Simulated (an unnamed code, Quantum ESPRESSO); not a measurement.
# STM maps of Zr2CCl2 MXene, 1 layer, part 2 of 4

What would a tunnelling microscope show on Zr2CCl2 MXene, 1 layer at either bias?

Quantum ESPRESSO 7.5; plane-wave DFT, LDA, GBRV ultrasoft pseudopotentials; geometry and cross-check by the unnamed code with PAW datasets.

So far. Step 2 (Relaxation with the unnamed code): The relaxation lowers the energy by 18 meV an atom.

**3. SCF with pw.x**

Both faces are alike, so no dipole correction is needed.

Level of this step: plane-wave DFT, LDA, GBRV ultrasoft pseudopotentials (Quantum ESPRESSO 7.5).

The input, scf.in:

```
&control
  prefix = 'scf'
  outdir = './out'
  pseudo_dir = './pseudo'
  calculation = 'scf'
  tprnfor = .true.
/
&system
  ibrav = 0
  nat = 5
  ntyp = 3
  ecutwfc = 40
  ecutrho = 200
  occupations = 'smearing'
  smearing = 'gaussian'
  degauss = 0.01
/
&electrons
  conv_thr = 1e-07
  mixing_beta = 0.4
  electron_maxstep = 120
  mixing_mode = 'local-TF'
/
ATOMIC_SPECIES
  Cl  35.4500  cl_lda_v1.4.uspp.F.UPF
  Zr  91.2240  zr_lda_v1.uspp.F.UPF
  C   12.0110  c_lda_v1.2.uspp.F.UPF
CELL_PARAMETERS angstrom
  3.28899999997285 0.00000000000000 0.00000000000000
  -1.64449999998643 2.84835755302351 0.00000000000000
  0.00000000000000 0.00000000000000 22.13283851450000
ATOMIC_POSITIONS crystal
  Cl  0.333333333333 0.666666666667 0.360007310961
  Zr  0.666666666667 0.333333333333 0.443483018278
  C   0.000000000000 -0.000000000000 0.500000000000
  Zr  0.333333333333 0.666666666667 0.556516981722
  Cl  0.666666666667 0.333333333333 0.639992689039
K_POINTS automatic
  12 12 1 0 0 0
```

Command:

```bash
OMP_NUM_THREADS=1 mpirun -n 4 pw.x -nk 4 -in scf.in > scf.out
```

Output:

```text
Program PWSCF v.7.5 starts
[citation notice left out]

     Parallel version (MPI & OpenMP), running on       4 processor cores
     Number of MPI processes:                 4
     Threads/MPI process:                     1

     MPI processes distributed on     1 nodes
[...]
Current dimensions of program PWSCF are:
     Max number of different atomic species (ntypx) = 10
     Max number of k-points (npk) =  40000
     Max angular momentum in pseudopotentials (lmaxx) =  4
     Message from routine setup:
     using ibrav=0 with symmetry is DISCOURAGED, use correct ibrav instead

     K-points division:     npool     =       4
     Subspace diagonalization in iterative solution of the eigenvalue problem:
     a serial algorithm will be used

     G-vector sticks info
     --------------------
     sticks:   dense  smooth     PW     G-vecs:    dense   smooth      PW
     Sum         517     433    121                66429    47965    7965

     Using Slab Decomposition

     bravais-lattice index     =            0
     lattice parameter (alat)  =       6.2153  a.u.
     unit-cell volume          =    1399.2396 (a.u.)^3
     number of atoms/cell      =            5
     number of atomic types    =            3
     number of electrons       =        42.00
     number of Kohn-Sham states=           25
     kinetic-energy cutoff     =      40.0000  Ry
     charge density cutoff     =     200.0000  Ry
     scf convergence threshold =      1.0E-07
     mixing beta               =       0.4000
     number of iterations used =            8  local-TF  mixing
     Exchange-correlation= SLA  PZ   NOGX NOGC
                           (   1   1   0   0   0   0   0)

     celldm(1)=   6.215309  celldm(2)=   0.000000  celldm(3)=   0.000000
     celldm(4)=   0.000000  celldm(5)=   0.000000  celldm(6)=   0.000000

     crystal axes: (cart. coord. in units of alat)
               a(1) = (   1.000000   0.000000   0.000000 )
               a(2) = (  -0.500000   0.866025   0.000000 )
               a(3) = (   0.000000   0.000000   6.729352 )

     reciprocal axes: (cart. coord. in units 2 pi/alat)
               b(1) = (  1.000000  0.577350 -0.000000 )
               b(2) = (  0.000000  1.154701  0.000000 )
               b(3) = (  0.000000 -0.000000  0.148603 )

     PseudoPot. # 1 for Cl read from file:
     ./pseudo/cl_lda_v1.4.uspp.F.UPF
     Pseudo is Ultrasoft + core correction, Zval =  7.0
     Generated by new atomic code, or converted to UPF format
     Using radial grid of  909 points,  6 beta functions with:
                l(1) =   0
                l(2) =   0
                l(3) =   1
                l(4) =   1
                l(5) =   2
                l(6) =   2
     Q(r) pseudized with  8 coefficients,  rinner =    1.300   1.300   1.300
                                                       1.300   1.300

     PseudoPot. # 2 for Zr read from file:
     ./pseudo/zr_lda_v1.uspp.F.UPF
     Pseudo is Ultrasoft + core correction, Zval = 12.0
     Generated by new atomic code, or converted to UPF format
     Using radial grid of  887 points,  6 beta functions with:
                l(1) =   0
                l(2) =   0
                l(3) =   1
                l(4) =   1
                l(5) =   2
                l(6) =   2
     Q(r) pseudized with  6 coefficients,  rinner =    1.200   1.200   1.200
                                                       1.200   1.200

     PseudoPot. # 3 for C  read from file:
     ./pseudo/c_lda_v1.2.uspp.F.UPF
     Pseudo is Ultrasoft + core correction, Zval =  4.0
     Generated by new atomic code, or converted to UPF format
     Using radial grid of  721 points,  4 beta functions with:
                l(1) =   0
                l(2) =   0
                l(3) =   1
                l(4) =   1
     Q(r) pseudized with  8 coefficients,  rinner =    1.100   1.100   1.100

     atomic species   valence    mass     pseudopotential
     Cl                7.00    35.45000     Cl( 1.00)
     Zr               12.00    91.22400     Zr( 1.00)
     C                 4.00    12.01100     C ( 1.00)

     12 Sym. Ops., with inversion, found

   Cartesian axes

     site n.     atom                  positions (alat units)
         1        Cl     tau(   1) = (  -0.0000000   0.5773503   2.4226159  )
         2        Zr     tau(   2) = (   0.5000000   0.2886751   2.9843533  )
         3        C      tau(   3) = (   0.0000000   0.0000000   3.3646760  )
         4        Zr     tau(   4) = (  -0.0000000   0.5773503   3.7449986  )
         5        Cl     tau(   5) = (   0.5000000   0.2886751   4.3067360  )

     number of k points=    19  Gaussian smearing, width (Ry)=  0.0100
                       cart. coord. in units 2pi/alat
        k(    1) = (   0.0000000   0.0000000   0.0000000), wk =   0.0138889
        k(    2) = (   0.0000000   0.0962250   0.0000000), wk =   0.0833333
        k(    3) = (   0.0000000   0.1924501   0.0000000), wk =   0.0833333
        k(    4) = (   0.0000000   0.2886751   0.0000000), wk =   0.0833333
        k(    5) = (   0.0000000   0.3849002   0.0000000), wk =   0.0833333
        k(    6) = (   0.0000000   0.4811252   0.0000000), wk =   0.0833333
        k(    7) = (   0.0000000  -0.5773503   0.0000000), wk =   0.0416667
        k(    8) = (   0.0833333   0.1443376   0.0000000), wk =   0.0833333
        k(    9) = (   0.0833333   0.2405626   0.0000000), wk =   0.1666667
        k(   10) = (   0.0833333   0.3367877   0.0000000), wk =   0.1666667
[...]
k(   19) = (   0.3333333   0.5773503   0.0000000), wk =   0.0277778

     Dense  grid:    66429 G-vectors     FFT dimensions: (  27,  27, 192)

     Smooth grid:    47965 G-vectors     FFT dimensions: (  25,  25, 180)

     Initial potential from superposition of free atoms

     starting charge      41.9964, renormalised to      42.0000

     negative rho (up, down):  1.506E-01 0.000E+00
     Starting wfcs are   38 randomized atomic wfcs

     Self-consistent Calculation

     iteration #  1     ecut=    40.00 Ry     beta= 0.40
     Davidson diagonalization with overlap
     ethr =  1.00E-02,  avg # of iterations =  2.0

     negative rho (up, down):  1.501E-01 0.000E+00

     total energy              =    -277.34113436 Ry
     estimated scf accuracy    <       1.54133923 Ry

     iteration #  2     ecut=    40.00 Ry     beta= 0.40
[...]
negative rho (up, down):  1.513E-01 0.000E+00

[...]
total energy              =    -277.19479287 Ry
     estimated scf accuracy    <       0.76856026 Ry

     iteration #  3     ecut=    40.00 Ry     beta= 0.40
[...]
negative rho (up, down):  1.550E-01 0.000E+00

[...]
total energy              =    -277.27300745 Ry
     estimated scf accuracy    <       0.17834101 Ry

     iteration #  4     ecut=    40.00 Ry     beta= 0.40
[...]
negative rho (up, down):  1.585E-01 0.000E+00

[...]
total energy              =    -277.25874831 Ry
     estimated scf accuracy    <       0.09620337 Ry

     iteration #  5     ecut=    40.00 Ry     beta= 0.40
[...]
negative rho (up, down):  1.570E-01 0.000E+00

[...]
total energy              =    -277.27500697 Ry
     estimated scf accuracy    <       0.01442984 Ry

     iteration #  6     ecut=    40.00 Ry     beta= 0.40
[...]
negative rho (up, down):  1.528E-01 0.000E+00

[...]
total energy              =    -277.26725658 Ry
     estimated scf accuracy    <       0.02225376 Ry

     iteration #  7     ecut=    40.00 Ry     beta= 0.40
[...]
negative rho (up, down):  1.528E-01 0.000E+00

[...]
total energy              =    -277.27366962 Ry
     estimated scf accuracy    <       0.01300507 Ry

     iteration #  8     ecut=    40.00 Ry     beta= 0.40
[...]
negative rho (up, down):  1.531E-01 0.000E+00

[...]
total energy              =    -277.27032995 Ry
     estimated scf accuracy    <       0.00860893 Ry

     iteration #  9     ecut=    40.00 Ry     beta= 0.40
[...]
negative rho (up, down):  1.594E-01 0.000E+00

[...]
total energy              =    -277.27216146 Ry
     estimated scf accuracy    <       0.00146409 Ry

     iteration # 10     ecut=    40.00 Ry     beta= 0.40
[...]
negative rho (up, down):  1.565E-01 0.000E+00

[...]
total energy              =    -277.26925511 Ry
     estimated scf accuracy    <       0.00527368 Ry

     iteration # 11     ecut=    40.00 Ry     beta= 0.40
[...]
negative rho (up, down):  1.582E-01 0.000E+00

[...]
total energy              =    -277.27248651 Ry
     estimated scf accuracy    <       0.01317178 Ry

     iteration # 12     ecut=    40.00 Ry     beta= 0.40
[...]
negative rho (up, down):  1.547E-01 0.000E+00

[...]
total energy              =    -277.26959017 Ry
     estimated scf accuracy    <       0.00653311 Ry

     iteration # 13     ecut=    40.00 Ry     beta= 0.40
[...]
negative rho (up, down):  1.552E-01 0.000E+00

[...]
total energy              =    -277.27136983 Ry
     estimated scf accuracy    <       0.00222806 Ry

     iteration # 14     ecut=    40.00 Ry     beta= 0.40
[...]
negative rho (up, down):  1.545E-01 0.000E+00

[...]
total energy              =    -277.27159453 Ry
     estimated scf accuracy    <       0.00005816 Ry

     iteration # 15     ecut=    40.00 Ry     beta= 0.40
[...]
negative rho (up, down):  1.541E-01 0.000E+00

[...]
total energy              =    -277.27162466 Ry
     estimated scf accuracy    <       0.00020639 Ry

     iteration # 16     ecut=    40.00 Ry     beta= 0.40
[...]
negative rho (up, down):  1.541E-01 0.000E+00

[...]
total energy              =    -277.27163901 Ry
     estimated scf accuracy    <       0.00001319 Ry

     iteration # 17     ecut=    40.00 Ry     beta= 0.40
[...]
negative rho (up, down):  1.541E-01 0.000E+00

[...]
total energy              =    -277.27164203 Ry
     estimated scf accuracy    <       0.00000016 Ry

     iteration # 18     ecut=    40.00 Ry     beta= 0.40
[...]
negative rho (up, down):  1.541E-01 0.000E+00

[...]
End of self-consistent calculation

          k = 0.0000 0.0000 0.0000 (  6037 PWs)   bands (ev):

   -46.8379 -46.7395 -25.4261 -24.7836 -24.6542 -24.6542 -24.5774 -24.5774
   -14.9996 -14.9378  -8.5652  -4.5509  -3.4028  -1.9381  -1.9381  -1.7376
    -1.3822  -1.3822  -0.2291  -0.2291   2.0600   2.4678   2.4678   4.4515
     4.6242

          k = 0.0000 0.0962 0.0000 (  5995 PWs)   bands (ev):

   -46.8313 -46.7358 -25.4098 -24.8091 -24.6800 -24.6710 -24.6227 -24.5822
   -14.9487 -14.8953  -8.5064  -4.4221  -3.5170  -1.9573  -1.9142  -1.9090
    -1.4752  -1.4329  -0.5770  -0.3189   2.0504   2.3243   2.6270   4.1676
     4.4364

          k = 0.0000 0.1925 0.0000 (  5979 PWs)   bands (ev):

   -46.8128 -46.7258 -25.3671 -24.9172 -24.7520 -24.7135 -24.6996 -24.5985
   -14.8098 -14.7769  -8.3602  -4.1065  -3.6809  -2.5590  -2.2418  -1.8928
    -1.5767  -1.5354  -1.1016  -0.4735   1.4810   2.5887   3.0692   3.9041
     4.5328

          k = 0.0000 0.2887 0.0000 (  5971 PWs)   bands (ev):

   -46.7866 -46.7131 -25.3215 -25.0880 -24.8911 -24.7673 -24.7162 -24.6243
   -14.6196 -14.6094  -8.1946  -3.8896  -3.5852  -3.3115  -3.0578  -1.9762
    -1.7650  -1.5257  -1.3049  -0.5255   0.8141   3.0668   3.7255   3.9288
     4.4703

          k = 0.0000 0.3849 0.0000 (  5967 PWs)   bands (ev):

   -46.7587 -46.7018 -25.3397 -25.2371 -24.9763 -24.8181 -24.7325 -24.6522
   -14.4355 -14.4261  -8.0586  -4.0921  -3.9762  -3.6778  -3.2454  -2.1590
    -1.9259  -1.5156  -1.3528  -0.4793   0.2740   3.7294   4.1406   4.4919
     4.5752

          k = 0.0000 0.4811 0.0000 (  5973 PWs)   bands (ev):

   -46.7361 -46.6956 -25.4337 -25.3164 -24.9699 -24.8541 -24.7552 -24.6735
   -14.3026 -14.2821  -7.9613  -4.7039  -4.4512  -3.4663  -3.1182  -2.3162
    -2.0370  -1.8058  -1.0828  -0.4258  -0.0773   4.0750   4.6071   5.2299
     5.2738

[...]
the Fermi energy is     2.1489 ev

!    total energy              =    -277.27164212 Ry
     estimated scf accuracy    <          7.1E-09 Ry
     smearing contrib. (-TS)   =      -0.00131549 Ry
     internal energy E=F+TS    =    -277.27032663 Ry

     The total energy is F=E-TS. E is the sum of the following terms:
     one-electron contribution =   -2130.19690236 Ry
     hartree contribution      =    1069.53948166 Ry
     xc contribution           =     -58.13029926 Ry
     ewald contribution        =     841.51739333 Ry

     convergence has been achieved in  18 iterations

     negative rho (up, down):  1.541E-01 0.000E+00

     Forces acting on atoms (cartesian axes, Ry/au):

     atom    1 type  1   force =     0.00000000    0.00000000    0.02228236
     atom    2 type  2   force =    -0.00000000    0.00000000    0.00112655
     atom    3 type  3   force =    -0.00000000    0.00000000    0.00000000
     atom    4 type  2   force =     0.00000000    0.00000000   -0.00112655
     atom    5 type  1   force =     0.00000000    0.00000000   -0.02228236

     Total force =     0.031552     Total SCF correction =     0.000192

[...]
=------------------------------------------------------------------------------=
   JOB DONE.
=------------------------------------------------------------------------------=
```

Numbers from this step:

- free energy: -3772.4729 eV
- energy at zero smearing: -3772.4639 eV
- Fermi energy: 2.149 eV

**4. Potential by pp.x**

The electrostatic potential (plot_num = 11) is written and averaged over planes.

The input, pot.in:

```
&inputpp
  prefix = 'scf'
  outdir = './out'
  filplot = 'pot.dat'
  plot_num = 11
/
```

Command:

```bash
OMP_NUM_THREADS=1 mpirun -n 4 pp.x -in pot.in > pot.out
```

Output:

```text
[banner, memory and clock lines left out]
Program POST-PROC v.7.5 starts

          URL

     ./out/scf.save/

     IMPORTANT: XC functional enforced from input :
     Exchange-correlation= PZ
                           (   1   1   0   0   0   0   0)
     Any further DFT definition will be discarded
     Please, verify this is what you really want

     negative rho (up, down):  1.541E-01 0.000E+00

     Calling punch_plot, plot_num =  11
     Writing data to file  pot.dat
     Message from routine chdens:
     namelist plot not found or invalid, exiting
```

Read from the output:

| Quantity | Value |
| --- | --- |
| work function of the upper face | 4.594 eV |
| slope of the potential above | 2.64e-5 eV/Å |
| upper vacuum line continued to the top atoms, over the Fermi level | 4.594 eV |
| work function of the lower face | 4.594 eV |
| slope of the potential below | -1.81e-5 eV/Å |
| lower vacuum line continued to the bottom atoms, over the Fermi level | 4.594 eV |

The potential energy, planar mean oscillates, so the rows of the table below give means over windows of 2 Å about each position, cut where the curve ends. Its maxima inside the range that stand out by 2 % of the span (Å: eV): 8.8: -3.44, 10.7: -7.42, 11.4: -7.42, 13.4: -3.44. Its minima: 8.0: -15.4, 9.8: -25.8, 11.1: -8.84, 12.3: -25.8, 14.2: -15.4.

Electrostatic potential energy of an electron; zero at the Fermi level. The potential energy, planar mean by z; means over each step:

```tsv
z (Å)	potential energy, planar mean (eV)
0	4.59
2	4.59
4	4.59
6	4.33
8	-6.73
10	-15.0
12	-15.1
14	-7.34
16	4.18
18	4.59
20	4.59
22	4.59
```

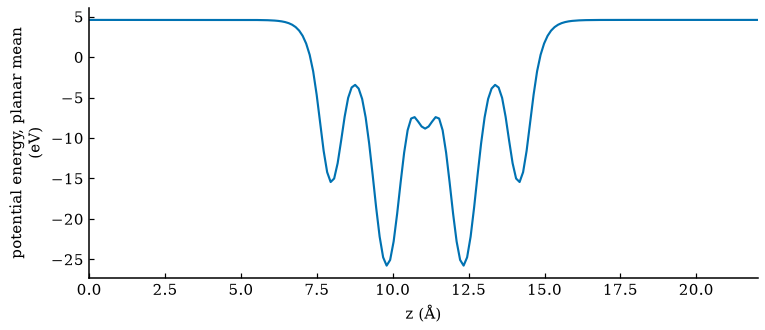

Potential energy, planar mean, plotted against z.

The vacuum is flat to 0.1 meV/Å, so its level is well defined. Inside the slab the curve depends on the local part of the pseudopotentials; only the vacuum level has a meaning of its own.

[end of part 2 of 4]

[Logs are printed without paths, hosts, clocks, repeated set-up lines and the standing remarks that a program may print on its own settings, such as how far it seeks lower states.]

[Hosts, paths, dates, database ids (printed as entryN), source tags and the programs' standing remarks are cut or masked in the printed files.]

[Maps of the electrostatic potential energy from the unnamed code leave out the sawtooth potential of an applied field or a dipole correction, so their vacuum need not be flat; planar profiles and work functions include it.]
